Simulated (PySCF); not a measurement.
## Si$_{3}$H$_{8}$O$_{2}$: geometry relaxation

System: Si$_{3}$H$_{8}$O$_{2}$, SMILES O[SiH2]O[SiH2][SiH3].
Method: PBE0-D3(BJ)/def2-SVP geometry optimisation, gas phase (PySCF 2.14.0).

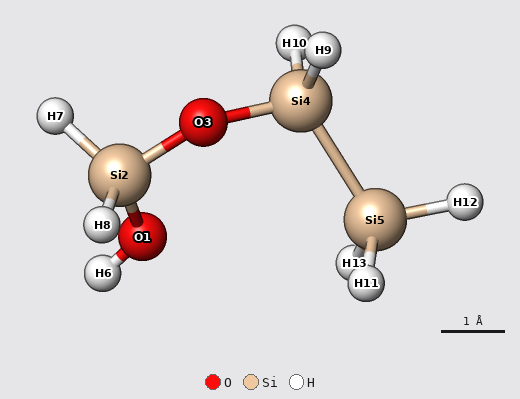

*The structure as given in the input (ball-and-stick view, seen at a tilt; atoms are numbered from 1 in the order of the input).*

Bond lengths as drawn: H–O 0.93 Å, H–Si 1.44 to 1.49 Å, O–Si 1.62 to 1.65 Å and Si–Si 2.27 Å.

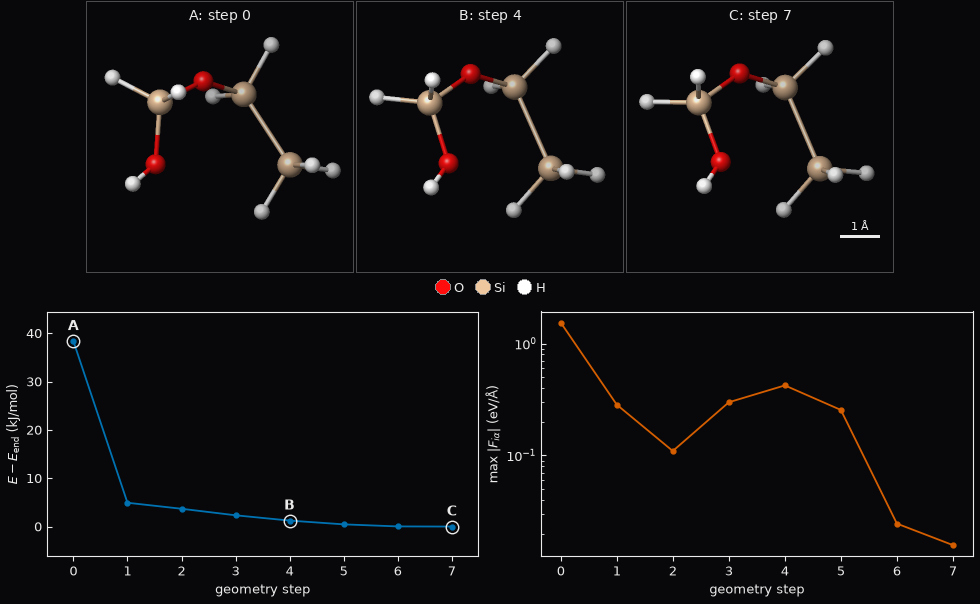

*Frames of the relaxation (ball-and-stick view, seen at a tilt) above the curves, on which the letters mark them (steps are counted from 0).*

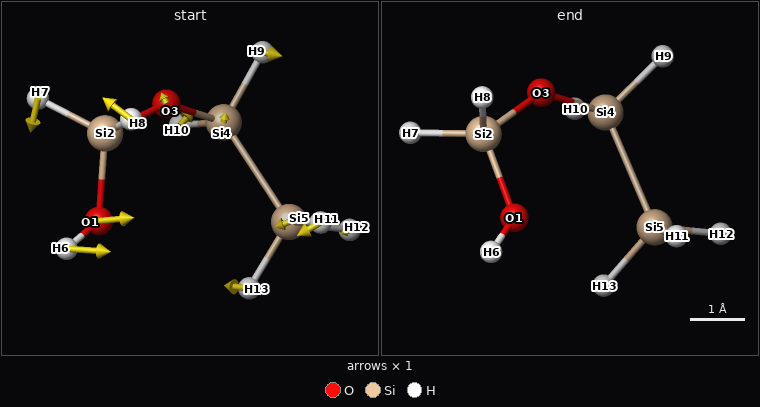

*Before (left) and after (right) the relaxation, at one scale (ball-and-stick view, seen at a tilt). The yellow arrows give the displacements, at true length.*

The largest move after the best rigid fit is that of H6, 0.92 Å. Largest moves by element: H 0.92 Å, O 0.74 Å, Si 0.29 Å. Distances before and after: Si4–Si5 2.267 → 2.350 Å, Si5–H13 1.442 → 1.492 Å, Si2–H7 1.450 → 1.492 Å, Si2–H8 1.457 → 1.490 Å. Among the angles that change: O3–Si4–H9 97.6° → 107.7°, Si2–O3–Si4 147.2° → 139.4°, Si5–Si4–H9 117.1° → 110.3°. The energy falls by 38.4 kJ/mol in 7 geometry steps. Largest force component: 1.5 eV/Å at the start, 0.016 eV/Å at the end. (Atoms are counted from 1 in the order of the input.)

The input and output of the run follow.

**Input**
```
{"job": {"xc": "PBE0", "basis": "def2-SVP", "d3": "d3bj", "grid": 2, "kind": "geom", "shake": 0.01}, "charge": 0, "multiplicity": 1}
O      0.700827    -0.729282     1.890983
Si    -0.941012    -0.650413     1.701500
O     -1.208971    -0.421333     0.124139
Si    -0.561008    -0.279961    -1.383691
Si     1.181180     1.170790    -1.392902
H      1.069912    -0.844461     2.738604
H     -1.538253    -1.920375     2.066250
H     -1.480911     0.520627     2.379259
H     -1.798722     0.144305    -2.090624
H     -0.266612    -1.651113    -1.803476
H      0.906983     2.459385    -0.710660
H      1.573365     1.517829    -2.754093
H      2.373431     0.666629    -0.757886
```

The first line tells a small driver script what to run in PySCF; the rest is the geometry in Å.

Run as:
```bash
OMP_NUM_THREADS=1 python <driver script> task.json out
```

**What the program printed**
```
step   0  E = -1022.91332234  max force = 0.029952
step   1  E = -1022.92605795  max force = 0.005529
step   2  E = -1022.92653084  max force = 0.002132
step   3  E = -1022.92704548  max force = 0.005813
step   4  E = -1022.92746334  max force = 0.008226
step   5  E = -1022.92776021  max force = 0.004962
step   6  E = -1022.92792262  max force = 0.000478
step   7  E = -1022.92793356  max force = 0.000307
optimisation converged
```

**Trajectory as extended XYZ (Å, eV, eV/Å), 8 frames, from step=0 to step=7**
```
13
Properties=species:S:1:pos:R:3:forces:R:3 step=0 energy=-27834.88928
O     0.7008   -0.7293    1.8910   -0.3981   0.2426  -1.5010
Si   -0.9410   -0.6504    1.7015    0.5788   0.1153  -0.0751
O    -1.2090   -0.4213    0.1241   -0.0797   0.1195   0.1522
Si   -0.5610   -0.2800   -1.3837   -1.4799  -0.3894   0.1328
Si    1.1812    1.1708   -1.3929    0.2115   0.8746  -0.0207
H     1.0699   -0.8445    2.7386    0.7140  -0.2023   1.5402
H    -1.5382   -1.9204    2.0663   -0.4610  -0.6115   0.4499
H    -1.4809    0.5206    2.3793   -0.3423   0.3724   0.5791
H    -1.7987    0.1443   -2.0906    0.2373   0.2936  -0.6383
H    -0.2666   -1.6511   -1.8035    0.4793  -0.4559  -0.4726
H     0.9070    2.4594   -0.7107   -0.3431   0.1405   0.1479
H     1.5734    1.5178   -2.7541    0.0992   0.1149  -0.8063
H     2.3734    0.6666   -0.7579    0.7838  -0.6144   0.5118
13
Properties=species:S:1:pos:R:3:forces:R:3 step=1 energy=-27835.23583
O     0.7116   -0.6968    1.8952    0.0297   0.0089  -0.0288
Si   -0.9413   -0.6442    1.7437    0.1030   0.0268  -0.0500
O    -1.2345   -0.4232    0.1437   -0.0008  -0.0299  -0.1541
Si   -0.6145   -0.2920   -1.4038   -0.2843  -0.0583   0.2081
Si    1.1962    1.1661   -1.4092    0.0960   0.1653   0.0183
H     1.1121   -0.8088    2.7615   -0.0372   0.0149  -0.0237
H    -1.5656   -1.9190    2.1935   -0.0255  -0.0443   0.0101
H    -1.5136    0.4963    2.5139   -0.0255   0.0159  -0.0009
H    -1.7125    0.2442   -2.2694    0.0615  -0.0575   0.0149
H    -0.2048   -1.6357   -1.9179   -0.0360  -0.0129  -0.0049
H     0.8192    2.4306   -0.7058   -0.0050   0.0174   0.0071
H     1.5872    1.4996   -2.8110   -0.0007   0.0219  -0.0866
H     2.3706    0.5654   -0.7272    0.1248  -0.0682   0.0903
13
Properties=species:S:1:pos:R:3:forces:R:3 step=2 energy=-27835.24870
O     0.7167   -0.6183    1.8468    0.0206  -0.0025  -0.0193
Si   -0.9392   -0.6489    1.7292    0.0380   0.0375   0.0081
O    -1.2643   -0.4326    0.1366   -0.1096  -0.0337  -0.0706
Si   -0.6434   -0.2893   -1.4031   -0.0123  -0.0128   0.0855
Si    1.2081    1.1432   -1.3765    0.0850   0.0286   0.0162
H     1.1352   -0.7087    2.7063   -0.0010   0.0104   0.0099
H    -1.4981   -1.9556    2.1827    0.0128  -0.0032   0.0005
H    -1.5556    0.4626    2.5101   -0.0095  -0.0127   0.0063
H    -1.7256    0.2630   -2.2711    0.0064  -0.0038  -0.0125
H    -0.2555   -1.6357   -1.9274   -0.0161  -0.0078  -0.0152
H     0.8490    2.4075   -0.6611    0.0007  -0.0021  -0.0026
H     1.6112    1.4867   -2.7775   -0.0091   0.0053  -0.0031
H     2.3718    0.5086   -0.6877   -0.0058  -0.0031  -0.0032
13
Properties=species:S:1:pos:R:3:forces:R:3 step=3 energy=-27835.26271
O     0.7073   -0.4035    1.7576    0.0073  -0.0211   0.0133
Si   -0.9329   -0.6591    1.6982   -0.0196   0.0412   0.0680
O    -1.3292   -0.4607    0.1202   -0.2268  -0.0605   0.0781
Si   -0.7004   -0.2792   -1.4057    0.2989   0.0521  -0.1298
Si    1.2350    1.0712   -1.3073   -0.0065  -0.1043   0.0269
H     1.1600   -0.4377    2.6036    0.0318   0.0147   0.0214
H    -1.2965   -2.0370    2.1454    0.0350   0.0278  -0.0110
H    -1.6683    0.3476    2.5183    0.0065  -0.0279   0.0016
H    -1.7497    0.3367   -2.2661   -0.0328   0.0508  -0.0146
H    -0.3675   -1.6209   -1.9803   -0.0023  -0.0009  -0.0043
H     0.9317    2.3214   -0.5421    0.0047  -0.0118  -0.0125
H     1.6556    1.4554   -2.6963   -0.0148  -0.0121   0.0526
H     2.3653    0.3484   -0.6380   -0.0814   0.0521  -0.0896
13
Properties=species:S:1:pos:R:3:forces:R:3 step=4 energy=-27835.27408
O     0.6447   -0.1177    1.6865   -0.0089  -0.0472   0.0553
Si   -0.9204   -0.6787    1.6666   -0.0563   0.0279   0.0810
O    -1.3927   -0.5111    0.1046   -0.2182  -0.0923   0.1732
Si   -0.7524   -0.2614   -1.4063    0.4230   0.0842  -0.2615
Si    1.2721    0.9705   -1.2387   -0.1237  -0.1144   0.0485
H     1.1190   -0.0725    2.5202    0.0459   0.0194   0.0120
H    -0.9998   -2.1124    2.0793    0.0332   0.0430  -0.0169
H    -1.8060    0.1458    2.5392    0.0188  -0.0223  -0.0049
H    -1.7681    0.4545   -2.2271   -0.0355   0.0849  -0.0119
H    -0.4962   -1.5799   -2.0694    0.0047  -0.0001   0.0188
H     1.0549    2.1816   -0.3868    0.0160  -0.0158  -0.0399
H     1.6841    1.4284   -2.6096   -0.0121  -0.0390   0.0586
H     2.3711    0.1352   -0.6511   -0.0871   0.0717  -0.1123
13
Properties=species:S:1:pos:R:3:forces:R:3 step=5 energy=-27835.28215
O     0.6147   -0.0622    1.7112   -0.0079  -0.0252   0.0309
Si   -0.9245   -0.6915    1.6694   -0.0216   0.0162   0.0309
O    -1.3986   -0.5258    0.1057   -0.0976  -0.0559   0.1042
Si   -0.7498   -0.2500   -1.4034    0.2552   0.0597  -0.1528
Si    1.2846    0.9538   -1.2425   -0.1267  -0.0738   0.0358
H     1.0831   -0.0027    2.5477    0.0210   0.0096  -0.0033
H    -0.9328   -2.1321    2.0606    0.0141   0.0193  -0.0107
H    -1.8519    0.0746    2.5501    0.0090  -0.0067  -0.0066
H    -1.7591    0.5002   -2.2049   -0.0123   0.0579   0.0010
H    -0.5161   -1.5587   -2.0933    0.0067   0.0003   0.0179
H     1.1035    2.1569   -0.3740    0.0139  -0.0060  -0.0229
H     1.6704    1.4237   -2.6153   -0.0079  -0.0335   0.0267
H     2.3868    0.0964   -0.7038   -0.0458   0.0381  -0.0512
13
Properties=species:S:1:pos:R:3:forces:R:3 step=6 energy=-27835.28657
O     0.5967   -0.0382    1.7315   -0.0097   0.0028   0.0044
Si   -0.9286   -0.6998    1.6722    0.0107   0.0006  -0.0230
O    -1.4006   -0.5336    0.1065   -0.0005  -0.0109  -0.0031
Si   -0.7407   -0.2393   -1.4016   -0.0015   0.0082   0.0091
Si    1.2845    0.9445   -1.2427   -0.0246  -0.0088   0.0100
H     1.0635    0.0279    2.5684    0.0005  -0.0004  -0.0073
H    -0.8979   -2.1431    2.0471   -0.0034  -0.0047   0.0038
H    -1.8794    0.0328    2.5548    0.0002   0.0060   0.0008
H    -1.7400    0.5422   -2.1909    0.0058   0.0018   0.0139
H    -0.5182   -1.5428   -2.1032    0.0005   0.0034  -0.0040
H     1.1323    2.1513   -0.3773    0.0042   0.0086   0.0007
H     1.6510    1.4033   -2.6220    0.0024  -0.0034  -0.0171
H     2.3876    0.0774   -0.7355    0.0153  -0.0032   0.0118
13
Properties=species:S:1:pos:R:3:forces:R:3 step=7 energy=-27835.28687
O     0.5858   -0.0158    1.7254   -0.0045   0.0002   0.0051
Si   -0.9281   -0.7033    1.6691    0.0064   0.0045  -0.0093
O    -1.4061   -0.5401    0.1051    0.0023  -0.0158  -0.0065
Si   -0.7431   -0.2368   -1.4001   -0.0093   0.0040   0.0103
Si    1.2872    0.9353   -1.2358   -0.0079   0.0031   0.0031
H     1.0547    0.0583    2.5604    0.0012  -0.0021  -0.0046
H    -0.8721   -2.1467    2.0413   -0.0034  -0.0014   0.0013
H    -1.8882    0.0123    2.5557   -0.0001   0.0028   0.0010
H    -1.7379    0.5567   -2.1825    0.0016   0.0033   0.0066
H    -0.5271   -1.5359   -2.1117   -0.0004   0.0035  -0.0049
H     1.1448    2.1417   -0.3679    0.0033   0.0046  -0.0051
H     1.6513    1.3949   -2.6163    0.0026  -0.0056  -0.0082
H     2.3889    0.0618   -0.7354    0.0082  -0.0011   0.0111
```

**Summary**

```csv
quantity,value
outcome,converged
total energy,−1022.927934 hartree
dipole moment,2.06 D
point group,C1
hardware,"1 CPU thread, shared host"
wall time,2 min
peak memory,0.69 GiB
```

Hardware used: one thread of Intel Xeon Platinum 8259CL. The machine was shared with other jobs.
